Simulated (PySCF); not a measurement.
**Excited-state calculation, with input and output: C₃H₆FNSi**

C₃H₆FNSi, computed with TDDFT wB97X-D/def2-SVPD, vertical, gas phase, core orbitals frozen in the response (PySCF 2.14.0).

The geometry comes from this level: PBE0-D3(BJ)/def2-SVP.

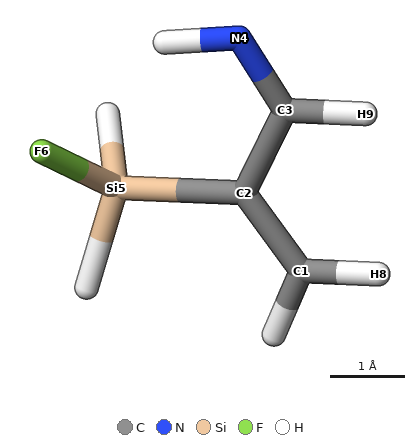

*The structure (stick view, seen at a tilt; atoms are numbered from 1 in the order of the input).*

Bond lengths as drawn: C–C 1.34 to 1.48 Å, C–H 1.09 to 1.11 Å, C–N 1.27 Å, C–Si 1.87 Å, F–Si 1.63 Å, H–N 1.03 Å and H–Si 1.49 Å.

Key numbers:

```json
{"quantity": "outcome", "value": "converged"}
{"quantity": "total energy", "value": "−561.658671 hartree"}
{"quantity": "HOMO", "value": "−9.75 eV"}
{"quantity": "LUMO", "value": "−0.06 eV"}
{"quantity": "dipole moment", "value": "3.74 D"}
{"quantity": "mean polarisability", "value": "70.32 a.u."}
{"quantity": "vertical ionisation energy", "value": "10.00 eV"}
{"quantity": "vertical electron affinity", "value": "−0.07 eV"}
{"quantity": "lowest singlet excitation", "value": "4.63 eV"}
{"quantity": "hardware", "value": "1 CPU thread, shared host"}
{"quantity": "wall time", "value": "2.1 min"}
{"quantity": "peak memory", "value": "0.83 GiB"}
```

Input:
```
{"job": {"kind": "uv", "xc": "wB97X-D", "basis": "def2-SVPD", "ip": true}, "charge": 0, "multiplicity": 1}
C     -0.003638     1.649889    -1.100255
C     -0.319216     0.570487    -0.362818
C     -1.714675     0.081846    -0.340293
N     -2.222876    -0.799406     0.420306
Si     1.037136    -0.343002     0.547837
F      0.520943    -0.682058     2.059647
H      1.010225     2.061403    -1.131112
H     -0.760186     2.170507    -1.700314
H     -2.385202     0.562172    -1.077306
H     -1.533055    -1.160715     1.089312
H      2.245498     0.520876     0.629264
H      1.348173    -1.649819    -0.094966
```

The first line tells a small driver script what to run in PySCF; the rest is the geometry in Å.

Launch command:
```bash
OMP_NUM_THREADS=1 python <driver script> task.json out
```

The program's output:
```
coarse grid: 10752 points
cycle   1  E = -561.4977063677  dE =  5.551e-01  |g| = 6.222e-01  |ddm| = 5.078e+00
cycle   2  E = -561.4764664651  dE =  2.124e-02  |g| = 7.803e-01  |ddm| = 2.568e+00
cycle   3  E = -561.5846521041  dE = -1.082e-01  |g| = 5.155e-02  |ddm| = 1.544e+00
cycle   4  E = -561.5853543877  dE = -7.023e-04  |g| = 2.724e-02  |ddm| = 1.658e-01
cycle   5  E = -561.5855428552  dE = -1.885e-04  |g| = 1.021e-02  |ddm| = 8.302e-02
cycle   6  E = -561.5855689477  dE = -2.609e-05  |g| = 3.181e-03  |ddm| = 2.954e-02
cycle   7  E = -561.5855718230  dE = -2.875e-06  |g| = 7.207e-04  |ddm| = 9.145e-03
final grid: 100384 points
cycle   8  E = -561.6586610597  dE = -7.626e-05  |g| = 7.180e-03  |ddm| = 1.567e-01
cycle   9  E = -561.6586581780  dE =  2.882e-06  |g| = 8.573e-03  |ddm| = 2.357e-02
cycle  10  E = -561.6586712053  dE = -1.303e-05  |g| = 5.175e-04  |ddm| = 1.762e-02
cycle  11  E = -561.6586712586  dE = -5.331e-08  |g| = 4.036e-04  |ddm| = 2.377e-03
cycle  12  E = -561.6586712954  dE = -3.678e-08  |g| = 9.390e-05  |ddm| = 1.429e-03
cycle  13  E = -561.6586712977  dE = -2.296e-09  |g| = 1.881e-05  |ddm| = 2.607e-04
cycle  14  E = -561.6586712979  dE = -2.016e-10  |g| = 6.393e-06  |ddm| = 1.536e-04
```

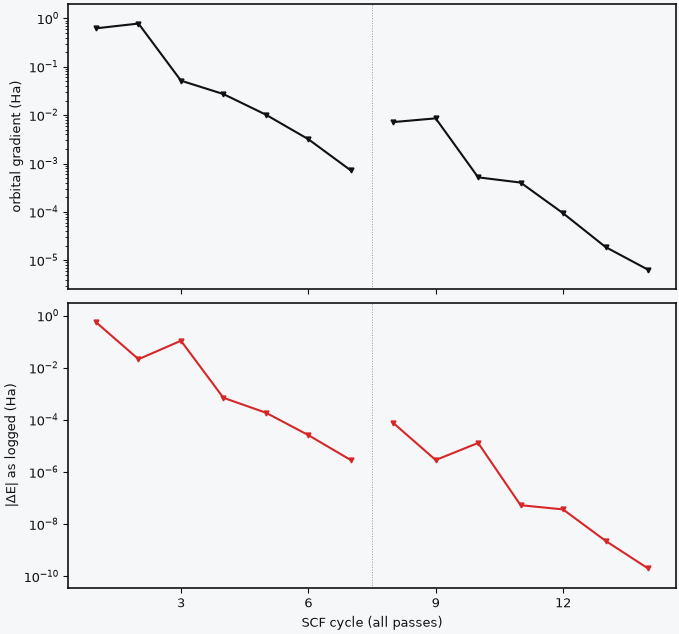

*Convergence of the self-consistent field: orbital gradient and size of the energy change against the SCF cycle. The dotted line marks the change from a coarse to the final integration grid.*

The first 7 cycles use a coarse grid, the final grid takes over at cycle 8, and the field converges after 14 cycles in all.

```
converged SCF energy = -561.6586712979

Static polarisability (au): isotropic 70.316, principal 50.518 71.752 88.679

Singlet excitations
state   eV       nm        f      main configurations
  1   4.6291    267.8   0.00360   H->L 0.89
  2   6.2905    197.1   0.31485   H-1->L 0.68, H-2->L 0.19
  3   6.3201    196.2   0.12635   H-2->L 0.59, H-1->L 0.27
  4   6.8440    181.2   0.00724   H->L+1 0.57, H-2->L 0.17, H->L+3 0.08
  5   7.1752    172.8   0.05746   H-1->L+1 0.93
  6   7.5437    164.4   0.02339   H-3->L 0.87
  7   7.7030    161.0   0.01377   H->L+3 0.69, H->L+1 0.13
  8   7.9895    155.2   0.01580   H-1->L+2 0.54, H-1->L+3 0.22
  9   8.0836    153.4   0.00440   H-2->L+1 0.31, H->L+2 0.28, H-1->L+3 0.16
 10   8.1123    152.8   0.01910   H-1->L+3 0.46, H-1->L+2 0.29, H-2->L+1 0.08

Triplet excitations (Tamm-Dancoff, eV): 3.6395 3.9669 5.3166 5.8932
Vertical ionisation energy (delta-SCF) = 10.0013 eV
Vertical electron affinity (delta-SCF) = -0.0686 eV
```

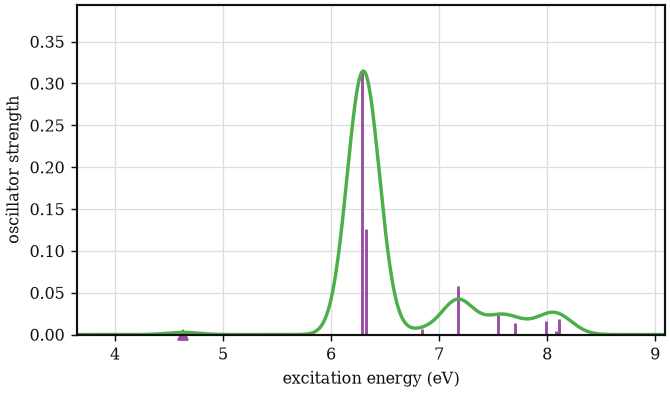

*Computed excitations as sticks (degenerate states added up, dark ones marked on the axis), with a Gaussian envelope of 0.35 eV full width at half maximum, scaled to the tallest.*

Of the 10 states the lowest lies at 4.63 eV (f = 0.004); the strongest line is at 6.29 eV, or 197 nm (f = 0.315).

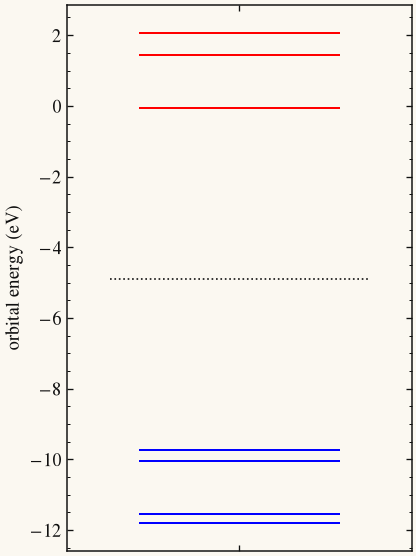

*Orbital energies near the frontier; the dotted line parts filled from empty levels, and levels within 0.02 eV of each other stand side by side.*

Highest filled −9.75 eV, lowest empty −0.06 eV, 9.69 eV apart.

Hardware: one thread of Arm Neoverse V1. The machine was shared with other jobs.
